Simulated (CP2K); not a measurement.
# GaH2ClO (SMILES [OH][GaH][Cl]) at PM3

Aim: the energy change on altering one bond length of GaH2ClO at PM3, from 2 runs. 

Program for the calculation: CP2K 2026.2.

3 further runs of the same task are left out: 3 set aside as unsound or not needed.

## 1. The system as given

GaH2ClO: 5 atoms, total charge 0, spin state singlet. SMILES: `[OH][GaH][Cl]`. The shape is that of a PBE0-D4/def2-TZVP optimisation. This is one conformer, not always the lowest.

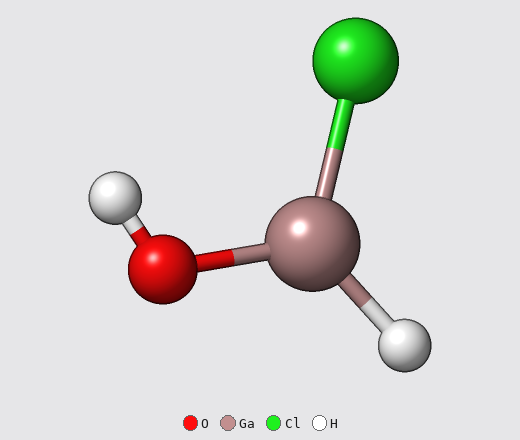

Viewed from a chosen angle; oxygen red, gallium pink, chlorine green, hydrogen white.

## 2. A single-point energy at PM3

The input, molecule.inp:

```
&GLOBAL
 PROJECT_NAME molecule
 RUN_TYPE ENERGY
 PRINT_LEVEL MEDIUM
&END GLOBAL

&FORCE_EVAL
 METHOD QS
 &DFT
  &QS
   METHOD PM3
   EPS_DEFAULT 1.0E-10
   &SE
    &COULOMB
     CUTOFF [angstrom] 50
     RC_RANGE [angstrom] 0
    &END COULOMB
    &EXCHANGE
     CUTOFF [angstrom] 50
     RC_RANGE [angstrom] 0
    &END EXCHANGE
   &END SE
  &END QS
  &POISSON
   PERIODIC NONE
   POISSON_SOLVER ANALYTIC
  &END POISSON
  &SCF
   SCF_GUESS ATOMIC
   EPS_SCF 1.0E-06
   MAX_SCF 80
   &DIAGONALIZATION
    ALGORITHM STANDARD
   &END DIAGONALIZATION
   &MIXING
    METHOD DIRECT_P_MIXING
    ALPHA 0.4
   &END MIXING
  &END SCF
  &PRINT
   &MOMENTS
    PERIODIC F
    REFERENCE COM
    MAX_MOMENT 1
   &END MOMENTS
   &MO ON
    ENERGIES T
    OCCUPATION_NUMBERS T
    NDIGITS 6
    &EACH
     QS_SCF 0
    &END EACH
    ADD_LAST NUMERIC
   &END MO
   &HIRSHFELD OFF
   &END HIRSHFELD
  &END PRINT
 &END DFT
 &SUBSYS
  &CELL
   ABC 13.1 13.2 11.1
   PERIODIC NONE
  &END CELL
  &COORD
   SCALED T
   O    0.41947710   0.55863636   0.46053604
   Ga   0.54332443   0.53531061   0.51847297
   Cl   0.57824809   0.37889394   0.55076126
   H    0.37979008   0.49819697   0.44923874
   H    0.62020992   0.62110606   0.54376126
  &END COORD
 &END SUBSYS
&END FORCE_EVAL
```

The run is started by

```sh
$ OMP_NUM_THREADS=1 cp2k.psmp -i molecule.inp > molecule.out 2>&1
```

Log:

```text
CP2K| version string:                                       CP2K version 2026.2
[...]
 GLOBAL| Method name                                                        CP2K
[...]
 GLOBAL| Run type                                                         ENERGY
[...]
                             - Atoms:                                          5
[...]
                             - Spherical basis functions:                     14
[...]
 Number of electrons:                                                         18
[...]
     1 P_Mix/Diag. 0.40E+00    0.0     0.78038947       -23.0902511281 -2.31E+01
[...]
    21 DIIS/Diag.  0.16E-06    0.0     0.00000041       -25.7532564538 -1.10E-12
  *** SCF run converged in    21 steps ***
  Core-core repulsion energy [eV]:                            616.40876188693096
  Core Hamiltonian energy [eV]:                             -1108.03628372833782
  Two-electron integral energy [eV]:                         -418.30845016022721
  Electronic energy [eV]:                                   -1317.19050880845134
  Total energy [eV]:                                         -700.78174692152049
  Atomic reference energy [eV]:                               699.20639421476835
  Heat of formation [kcal/mol]:                               -36.32849932446955
[...]
 SE_DIPOLE| Moment [Debye]         -0.48905067      -2.50161356       0.03770325
 SE_DIPOLE| Derivative [a.u.]       0.00000000       0.00000000       0.00000000
 ENERGY| Total FORCE_EVAL ( QS ) energy [hartree]            -25.753256453830609
[...]
```

It took 1.2 s on 1 thread of Intel Xeon Platinum 8259CL at 2.50GHz (Skylake/Cascade Lake), shared host; peak memory 0.18 GiB.

## 3. The distorted shape

The input, job.inp:

```
&GLOBAL
    PROJECT job
    RUN_TYPE ENERGY
    PRINT_LEVEL MEDIUM
&END GLOBAL

&FORCE_EVAL
    METHOD QUICKSTEP
    &DFT
        CHARGE 0
        MULTIPLICITY 1
        &QS
            METHOD PM3
            EPS_DEFAULT 1.0E-10
            &SE
                &COULOMB
                    CUTOFF [angstrom] 50
                    RC_RANGE [angstrom] 0
                &END COULOMB
                &EXCHANGE
                    CUTOFF [angstrom] 50
                    RC_RANGE [angstrom] 0
                &END EXCHANGE
            &END SE
        &END QS
        &POISSON
            PERIODIC NONE
            POISSON_SOLVER ANALYTIC
        &END POISSON
        &SCF
            SCF_GUESS ATOMIC
            EPS_SCF 1.0E-06
            MAX_SCF 80
            &DIAGONALIZATION
                ALGORITHM STANDARD
            &END DIAGONALIZATION
            &MIXING
                METHOD DIRECT_P_MIXING
                ALPHA 0.4
            &END MIXING
        &END SCF
        &PRINT
            &MOMENTS
                PERIODIC F
                REFERENCE COM
                MAX_MOMENT 1
            &END MOMENTS
            &MO ON
                ENERGIES T
                OCCUPATION_NUMBERS T
                NDIGITS 6
                &EACH
                    QS_SCF 0
                &END EACH
                ADD_LAST NUMERIC
            &END MO
            &HIRSHFELD OFF
            &END HIRSHFELD
        &END PRINT
    &END DFT
    &SUBSYS
        &CELL
            ABC [angstrom] 13.1 13.9 11.3
            PERIODIC NONE
        &END CELL
        &COORD
            SCALED T
            O    0.41947710   0.58167921   0.45568381
            Ga   0.54332443   0.55952813   0.51259531
            Cl   0.59047198   0.35899705   0.55541354
            H    0.37979008   0.52428353   0.44458646
            H    0.62020992   0.64100295   0.53743602
        &END COORD
    &END SUBSYS
&END FORCE_EVAL
```

The run is started by

```sh
$ OMP_NUM_THREADS=1 cp2k.psmp job.inp > job.out
```

Log:

```text
CP2K| version string:                                       CP2K version 2026.2
[...]
 GLOBAL| Method name                                                        CP2K
[...]
 GLOBAL| Run type                                                         ENERGY
[...]
                             - Atoms:                                          5
[...]
                             - Spherical basis functions:                     14
[...]
 Number of electrons:                                                         18
[...]
     1 P_Mix/Diag. 0.40E+00    0.0     0.83972627       -23.1224219438 -2.31E+01
[...]
    23 DIIS/Diag.  0.19E-06    0.0     0.00000097       -25.6933422352 -1.49E-12
  *** SCF run converged in    23 steps ***
  Core-core repulsion energy [eV]:                            553.07047631119849
  Core Hamiltonian energy [eV]:                             -1105.62065875156668
  Two-electron integral energy [eV]:                         -293.20243135676731
  Electronic energy [eV]:                                   -1252.22187442995028
  Total energy [eV]:                                         -699.15139811875167
  Atomic reference energy [eV]:                               699.20639421476835
  Heat of formation [kcal/mol]:                                 1.26824020324104
[...]
 SE_DIPOLE| Moment [Debye]          0.03180034      -4.74174670       0.43584889
 SE_DIPOLE| Derivative [a.u.]       0.00000000       0.00000000       0.00000000
 ENERGY| Total FORCE_EVAL ( QS ) energy [hartree]            -25.693342235157900
[...]
```

It took 1.1 s on 1 thread of Intel Xeon Platinum 8259CL at 2.50GHz (Skylake/Cascade Lake), shared host; peak memory 0.18 GiB.

## 4. Summary of results

At PM3:

| quantity | value |
| --- | --- |
| first shape: total energy | -25.75326 Eh |
| first shape: dipole moment | 2.55 D |
| first shape: HOMO energy | -11.00 eV |
| first shape: heat of formation | -36.3 kcal/mol |
| distorted shape: total energy | -25.69334 Eh |
| distorted shape: dipole moment | 4.76 D |
| distorted shape: HOMO energy | -9.94 eV |
| distorted shape: heat of formation | 1.3 kcal/mol |
| energy change with the Ga2–Cl3 bond stretched from 2.145 to 2.896 Å | 1.630 eV |

What this shows: With the Ga2–Cl3 bond stretched from 2.145 to 2.896 Å the energy rises by 1.63 eV (38 kcal/mol). The first shape isn't relaxed at this level, so the change isn't measured from a minimum.
